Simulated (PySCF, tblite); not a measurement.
# C8H8O4S: Lewis adducts, part 3 of 3

tblite 0.8.0 and PySCF 2.14.0. Atoms count from 0. Earlier steps stand in the parts before.

### Step 13. Harmonic vibrations with GFN2-xTB

Job settings and geometry (Å):

```
{"job": {"kind": "ir", "xc": "GFN2-xTB", "basis": "xTB"}, "charge": -1, "multiplicity": 1}
C      2.542586    -1.210336     0.505476
S      2.321292     0.034948    -0.811783
O      3.280663     1.093430    -0.566411
O      2.448101    -0.650166    -2.076246
C      0.663874     0.625239    -0.524555
C      0.484467     1.931040    -0.109959
C     -0.792281     2.354860     0.221368
C     -1.847856     1.459801     0.166322
C     -1.652989     0.150456    -0.245163
C     -2.846635    -0.831542    -0.213806
O     -3.979608    -0.362512     0.095303
O     -2.363392    -1.861589     0.733913
C     -0.383643    -0.268517    -0.611456
H      3.520234    -1.660041     0.385585
H      1.758749    -1.947540     0.394944
H      2.463661    -0.698263     1.455504
H      1.344032     2.582071    -0.052615
H     -0.955103     3.377185     0.536797
H     -2.855123     1.738613     0.441933
H     -3.169028    -2.164706     1.167305
H     -0.230100    -1.276622    -0.958406
O     -2.812109    -1.483268    -1.522710
H     -3.737864    -1.673644    -1.710111
```

The program printed:

```text
mode    cm-1     km/mol
  1      17.6      0.91
  2      33.9      6.21
  3      67.4      3.74
  4      90.3      0.85
  5     109.0      1.53
  6     122.5      3.24
  7     169.6      5.32
  8     198.4     28.29
  9     239.5      1.17
 10     260.7      2.32
 11     276.7      6.94
 12     287.6     10.06
 13     299.1    107.24
 14     313.1     21.76
 15     333.0     11.60
 16     386.6      7.61
 17     402.8     22.40
 18     442.3     37.37
 19     493.0     50.35
 20     502.8     95.97
 21     526.4      3.08
 22     580.1     25.26
 23     600.8     24.73
 24     644.8     14.07
 25     669.3      9.63
 26     696.9    138.82
 27     770.1    130.52
 28     786.5    142.79
 29     826.0    322.25
 30     848.1    117.66
 31     851.2     13.65
 32     882.4     23.78
 33     885.9    312.27
 34     905.0      2.17
 35     931.6      0.51
 36     979.7     38.15
 37    1079.6     47.18
 38    1095.7     64.28
 39    1099.7    294.61
 40    1122.2     39.76
 41    1142.3     63.45
 42    1158.5      0.13
 43    1181.2     44.11
 44    1217.4    456.11
 45    1228.0     17.56
 46    1259.2     31.09
 47    1336.8      1.99
 48    1411.8     31.26
 49    1430.6      4.96
 50    1435.1      4.78
 51    1441.3      6.59
 52    1446.9    538.71
 53    1565.8      5.68
 54    1596.2      2.50
 55    3047.5     65.47
 56    3063.1      1.28
 57    3080.0      8.77
 58    3082.2      9.61
 59    3086.9     26.93
 60    3089.7      7.22
 61    3119.4      5.52
 62    3555.8      1.18
 63    3558.8      9.93
ZPE 414.880  H(298)-E 456.609  G(298)-E 307.660 kJ/mol  S 499.57 J/(mol K)
```

Which atoms move in the most intense modes:

| cm⁻¹ | km/mol | atoms |
| --- | --- | --- |
| 697 | 138.8 | S1 32 %, C0 30 % |
| 770 | 130.5 | C4 15 % |
| 786 | 142.8 | H17 16 %, H16 14 %, C9 14 %, H18 10 % |
| 826 | 322.2 | C9 55 % |
| 886 | 312.3 | C9 55 %, O21 11 % |
| 1100 | 294.6 | O2 23 %, O3 18 %, S1 17 %, H20 13 % |
| 1217 | 456.1 | S1 42 %, O3 31 %, O2 21 % |
| 1447 | 538.7 | C9 56 %, O10 26 % |

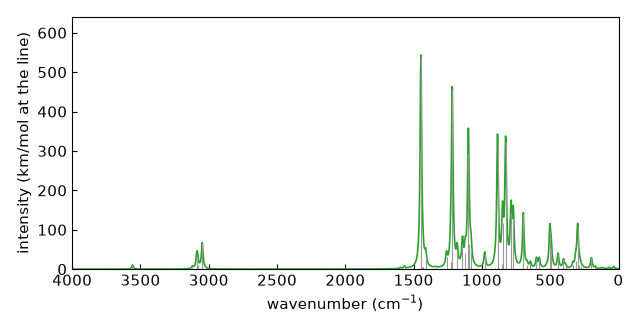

The infrared spectrum from these modes, unscaled. Lines are broadened to a width of 14 cm⁻¹ (Lorentzian).

### Step 14. Relaxing the molecule at PBE0-D3(BJ)/ma-def2-SVP

This step treats C8H9O5S−, `CS(=O)(=O)c1cccc(C([O-])(O)O)c1`.

The job, as its differences from that of step 13:

```diff
@@ -1,2 +1,2 @@
-{"job": {"kind": "ir", "xc": "GFN2-xTB", "basis": "xTB"}, "charge": -1, "multiplicity": 1}
+{"job": {"xc": "PBE0", "basis": "ma-def2-SVP", "d3": "d3bj", "grid": 1, "kind": "geom"}, "charge": -1, "multiplicity": 1}
 C      2.542586    -1.210336     0.505476
```

The program printed:

```text
step   0  E = -1083.11093122  max force = 0.027965
step   1  E = -1083.11686768  max force = 0.003920
step   2  E = -1083.11713209  max force = 0.001714
step   3  E = -1083.11721892  max force = 0.001433
step   4  E = -1083.11726600  max force = 0.001810
step   5  E = -1083.11730665  max force = 0.001921
step   6  E = -1083.11733659  max force = 0.002177
step   7  E = -1083.11736635  max force = 0.001028
step   8  E = -1083.11737981  max force = 0.000629
step   9  E = -1083.11738927  max force = 0.001060
step  10  E = -1083.11740616  max force = 0.001024
step  11  E = -1083.11742709  max force = 0.001964
step  12  E = -1083.11743590  max force = 0.001938
step  13  E = -1083.11746264  max force = 0.001061
step  14  E = -1083.11748731  max force = 0.000282
step  15  E = -1083.11749760  max force = 0.000781
step  16  E = -1083.11750617  max force = 0.001098
step  17  E = -1083.11751208  max force = 0.001118
step  18  E = -1083.11751453  max force = 0.000754
step  19  E = -1083.11752119  max force = 0.000290
optimisation converged
```

Wall time 26 min (1 thread of Arm Neoverse V1, shared host); peak memory 1.7 GiB.

Relaxation path:

| step | energy from step 0 (eV) | largest force component (eV/Å) |
| --- | --- | --- |
| 0 | 0.0000 | 1.4380 |
| 1 | -0.1615 | 0.2016 |
| 2 | -0.1687 | 0.0881 |
| 3 | -0.1711 | 0.0737 |
| 4 | -0.1724 | 0.0931 |
| 5 | -0.1735 | 0.0988 |
| 6 | -0.1743 | 0.1119 |
| 7 | -0.1751 | 0.0529 |
| 8 | -0.1755 | 0.0323 |
| 9 | -0.1757 | 0.0545 |
| 10 | -0.1762 | 0.0527 |
| 11 | -0.1768 | 0.1010 |
| 12 | -0.1770 | 0.0997 |
| 13 | -0.1777 | 0.0546 |
| 14 | -0.1784 | 0.0145 |
| 15 | -0.1787 | 0.0402 |
| 16 | -0.1789 | 0.0565 |
| 17 | -0.1791 | 0.0575 |
| 18 | -0.1791 | 0.0388 |
| 19 | -0.1793 | 0.0149 |

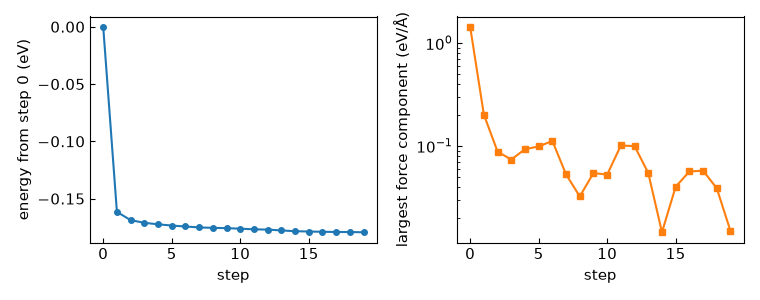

Energy and largest force along the relaxation.

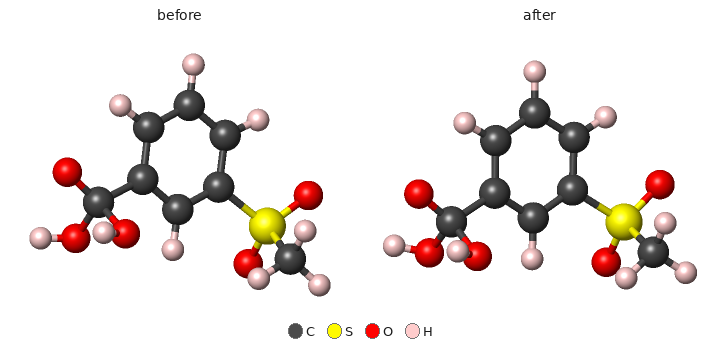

The geometry before (left) and after (right).

Close pairs (by a distance rule), those that changed most:

| bond | before (Å) | after (Å) | change (Å) |
| --- | --- | --- | --- |
| C0–S1 | 1.826 | 1.789 | -0.037 |
| S1–O3 | 1.444 | 1.469 | +0.026 |
| S1–O2 | 1.449 | 1.473 | +0.024 |
| C9–O11 | 1.481 | 1.457 | -0.023 |
| C9–O10 | 1.265 | 1.288 | +0.023 |
| C0–H13 | 1.083 | 1.098 | +0.016 |
| C0–H14 | 1.082 | 1.097 | +0.015 |
| C12–H20 | 1.077 | 1.093 | +0.015 |

The final coordinates are the input of the step that follows.

| at the end point | value |
| --- | --- |
| point group (found at 0.08 Å tolerance) | C1 |
| rotational constants (GHz, main isotopes) | 1.215, 0.364, 0.317 |

### Step 15. Single point (C₈H₉O₅S−): wB97X-D3(BJ)/ma-def2-SVP

Geometry: PBE0-D3(BJ)/ma-def2-SVP.

Job settings and geometry (Å):

```
{"job": {"kind": "sp", "xc": "wB97X", "basis": "ma-def2-SVP", "d3": "d3bj", "grid": 2}, "charge": -1, "multiplicity": 1}
C      2.715356    -0.828294     0.611555
S      2.330499     0.300222    -0.722129
O      3.130044     1.518593    -0.506647
O      2.499995    -0.450710    -1.973656
C      0.621991     0.681340    -0.446225
C      0.285662     1.961969    -0.001124
C     -1.052286     2.222199     0.288463
C     -2.009877     1.213728     0.162590
C     -1.662109    -0.063108    -0.276881
C     -2.758839    -1.149550    -0.358771
O     -3.939813    -0.771385    -0.010877
O     -2.247032    -2.230362     0.474140
C     -0.330749    -0.324992    -0.604716
H      3.773237    -1.096486     0.487635
H      2.071176    -1.711948     0.522037
H      2.545750    -0.313616     1.565235
H      1.065205     2.718244     0.107869
H     -1.345956     3.220102     0.627212
H     -3.066494     1.365783     0.402524
H     -3.037743    -2.437535     0.985725
H     -0.054514    -1.313684    -0.978571
O     -2.699351    -1.637505    -1.722791
H     -3.635612    -1.622411    -1.952676
```

The program printed:

```text
coarse grid: 21328 points
cycle   1  E = -1083.5207912993  dE =  3.505e+00  |g| = 1.581e+00  |ddm| = 1.360e+01
cycle   2  E = -1083.3179926038  dE =  2.028e-01  |g| = 1.983e+00  |ddm| = 1.517e+01
cycle   3  E = -1084.0329006528  dE = -7.149e-01  |g| = 1.746e-01  |ddm| = 9.177e+00
cycle   4  E = -1084.0378592164  dE = -4.959e-03  |g| = 8.648e-02  |ddm| = 1.045e+00
cycle   5  E = -1084.0394222295  dE = -1.563e-03  |g| = 1.309e-02  |ddm| = 3.517e-01
cycle   6  E = -1084.0394672730  dE = -4.504e-05  |g| = 5.045e-03  |ddm| = 1.269e-01
cycle   7  E = -1084.0394743022  dE = -7.029e-06  |g| = 1.715e-03  |ddm| = 3.325e-02
final grid: 205800 points
cycle   8  E = -1084.2112076604  dE = -4.870e-05  |g| = 9.884e-03  |ddm| = 2.090e-01
cycle   9  E = -1084.2112048113  dE =  2.849e-06  |g| = 1.108e-02  |ddm| = 5.977e-02
cycle  10  E = -1084.2112268036  dE = -2.199e-05  |g| = 8.159e-04  |ddm| = 3.236e-02
cycle  11  E = -1084.2112269342  dE = -1.306e-07  |g| = 3.988e-04  |ddm| = 4.734e-03
cycle  12  E = -1084.2112269731  dE = -3.889e-08  |g| = 1.118e-04  |ddm| = 2.170e-03
cycle  13  E = -1084.2112269766  dE = -3.512e-09  |g| = 2.967e-05  |ddm| = 6.042e-04
converged SCF energy = -1084.2112269766
```

Wall time 64 s (1 thread of Arm Neoverse V1, shared host); peak memory 1.6 GiB.

### Step 16. Single point (C8H9O5S−): wB97X-D3(BJ)/ma-def2-SVP in dichloromethane

Geometry: PBE0-D3(BJ)/ma-def2-SVP.

The job, as its differences from that of step 15:

```diff
@@ -1,2 +1,2 @@
-{"job": {"kind": "sp", "xc": "wB97X", "basis": "ma-def2-SVP", "d3": "d3bj", "grid": 2}, "charge": -1, "multiplicity": 1}
+{"job": {"kind": "sp", "xc": "wB97X", "basis": "ma-def2-SVP", "d3": "d3bj", "grid": 2, "solvent": "dichloromethane"}, "charge": -1, "multiplicity": 1}
 C      2.715356    -0.828294     0.611555
```

The program printed:

```text
final grid: 205800 points
cycle   1  E = -1084.2995864149  dE = -3.647e-03  |g| = 4.610e-02  |ddm| = 3.433e+00
cycle   2  E = -1084.2998693042  dE = -2.829e-04  |g| = 4.219e-02  |ddm| = 7.174e-01
cycle   3  E = -1084.3002722454  dE = -4.029e-04  |g| = 7.897e-03  |ddm| = 1.300e-01
cycle   4  E = -1084.3002970807  dE = -2.484e-05  |g| = 4.327e-03  |ddm| = 1.095e-01
cycle   5  E = -1084.3003029901  dE = -5.909e-06  |g| = 7.369e-04  |ddm| = 3.516e-02
cycle   6  E = -1084.3003032404  dE = -2.503e-07  |g| = 3.297e-04  |ddm| = 9.458e-03
cycle   7  E = -1084.3003032770  dE = -3.665e-08  |g| = 1.345e-04  |ddm| = 4.989e-03
cycle   8  E = -1084.3003032830  dE = -5.954e-09  |g| = 4.943e-05  |ddm| = 2.081e-03
converged SCF energy = -1084.3003032830
```

Run time: 58 s. Hardware: 1 thread of Arm Neoverse V1, shared host; peak memory 1.8 GiB.

### Step 17. Lewis adducts: wB97X-D3(BJ)/ma-def2-SVP

This step combines the energies above: geometries from PBE0-D3(BJ)/ma-def2-SVP, zero-point and thermal terms from GFN2-xTB.

Job settings and geometry (Å):

```
{"job": {"kind": "la", "atoms": [9], "partners": ["H-", "OH-"], "geom": {"xc": "PBE0", "basis": "ma-def2-SVP", "d3": "d3bj", "grid": 1}, "level": {"xc": "wB97X", "basis": "ma-def2-SVP", "d3": "d3bj", "solvents": ["dichloromethane"]}}, "charge": 0, "multiplicity": 1}
C      2.929190    -0.753715     0.717189
S      2.247239    -0.210305    -0.839231
O      3.031026     0.942616    -1.292522
O      2.081684    -1.393357    -1.687162
C      0.617717     0.378049    -0.403835
C      0.429061     1.736093    -0.152711
C     -0.842881     2.188924     0.196753
C     -1.900213     1.289101     0.290916
C     -1.699186    -0.070645     0.025872
C     -2.868064    -0.985344     0.129375
O     -3.976062    -0.634762     0.450070
O     -2.567087    -2.255066    -0.168422
C     -0.430734    -0.534139    -0.331451
H      3.936601    -1.126397     0.485130
H      2.303483    -1.560270     1.119392
H      2.981394     0.099064     1.405401
H      1.273341     2.422218    -0.252136
H     -1.008644     3.250814     0.389566
H     -2.904052     1.621518     0.563880
H     -3.382144    -2.771577    -0.086104
H     -0.266906    -1.586805    -0.569227
```

Output (the driver's rows laid out field by field):

```text
Lewis adducts, wB97X-D3(BJ)/ma-def2-SVP // PBE0-D3(BJ)/ma-def2-SVP

row 1
  formula                 C8H9O4S
  charge                  -1
  multiplicity            1
  smiles                  CS(=O)(=O)c1cccc([C@H]([O-])O)c1
  kept                    yes
  pieces                  1
  point_group             C1
  partner                 H-
  start_atom              9
  bound_to                9 C 1.134
  nearest                 9 C 1.134
  parent_bonds_kept       yes
  electronic              218.7
  enthalpy                204.69
  free_energy             176.52
  solution                dichloromethane 86.28
  partner_charge          0.032

row 2
  formula                 C8H9O5S
  charge                  -1
  multiplicity            1
  smiles                  CS(=O)(=O)c1cccc(C([O-])(O)O)c1
  kept                    yes
  pieces                  1
  point_group             C1
  partner                 OH-
  start_atom              9
  bound_to                9 C 1.45
  nearest                 9 C 1.45
  parent_bonds_kept       yes
  electronic              205.6
  enthalpy                199.34
  free_energy             158.01
  solution                dichloromethane 46.46
  partner_charge          -0.304
```

Run time: 48 min. Hardware: 1 thread of Arm Neoverse V1, shared host; peak memory 0.42 GiB.

Some single points behind these values are not shown above.

Energy given off on binding (kJ/mol, gas phase, 298 K for the thermal columns):

| partner | nearest atom | electronic | enthalpy | free energy |
| --- | --- | --- | --- | --- |
| H- | C9, 1.13 Å | 218.7 | 204.7 | 176.5 |
| OH- | C9, 1.45 Å | 205.6 | 199.3 | 158.0 |

Enthalpies in a continuum (kJ/mol, same sign): dichloromethane: H- 86.3, OH- 46.5.

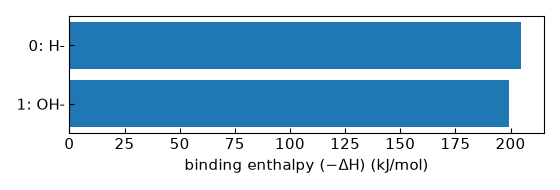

Energy given off on binding, as enthalpies.

### Step 18. Results

What follows sums up all 3 parts.

| quantity | value |
| --- | --- |
| strongest single infrared mode (GFN2-xTB) | 1763 cm⁻¹, 468 km/mol |
| zero-point energy (GFN2-xTB) | 92.0 kcal/mol |
| point group | C1 |
| rotational constants (main isotopes) | 1.41, 0.43, 0.35 GHz |
| binding enthalpy (−ΔH), H- (wB97X-D3(BJ)/ma-def2-SVP) | 204.7 kJ/mol |
| binding enthalpy (−ΔH), OH- (wB97X-D3(BJ)/ma-def2-SVP) | 199.3 kJ/mol |

**Reading.** No mode is imaginary among the 57: a minimum at this level. The strongest single mode, at 1763 cm⁻¹, moves mainly C9 and O10. GFN2-xTB is a fitted tight-binding method: band positions and strengths are rough. Its intensities can rank the bands wrongly. Over 5 steps the energy fell by 0.125 eV; of the close pairs, C0–S1 changed most, 1.817 to 1.784 Å (PBE0/ma-def2-SVP). No frequency check was run at this level, so the end point may be a saddle. At wB97X-D3(BJ)/ma-def2-SVP the binding enthalpy (−ΔH) runs from 199.3 kJ/mol (OH-) to 204.7 kJ/mol (H-).
